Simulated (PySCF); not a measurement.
Consider CLaO (charge +3).

```xyz
3

La    0.0000    0.0000   -0.6972
C     0.0000    0.0000    2.0477
O     0.0000    0.0000    3.1594
```

Core potentials replace the inner electrons of La.

All numbers below come from PySCF, RKS PBE0, La lcecp-1-SVP with ECP46, C def2-SVP, O def2-SVP; non-relativistic Hamiltonian with scalar-relativistic core potentials where named; density fitting.

Question: What will maps of the electron density and electron localisation function show?

Answer: C–O (1.11 Å): ρ at the midpoint is about 4.3 e/Å³; the ELF peaks at about 0.85 between the atoms: a multiple bond.
C–La (2.74 Å): ρ at the midpoint is about 0.28 e/Å³; the ELF peaks at about 1 in the valence shell of C, 0.8 Å from its nucleus, and drops to about 0.25 between the two atoms.

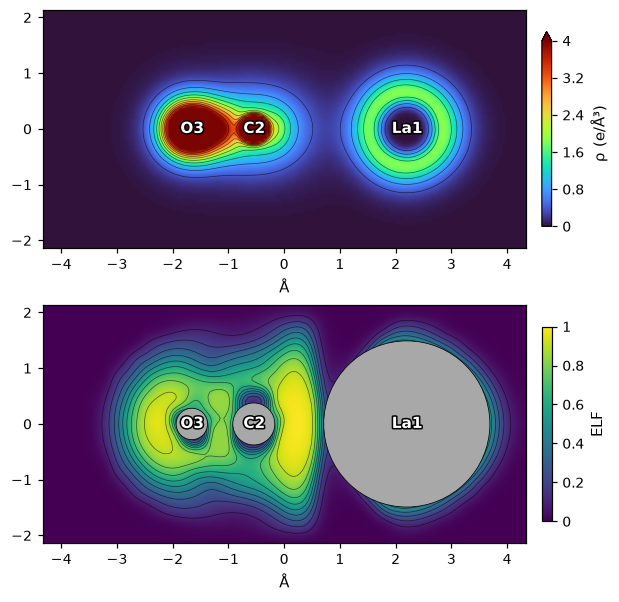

Computed electron density and electron localisation function on a plane that holds the molecular axis, in this order. Grey discs cover the atomic cores in the ELF map. 
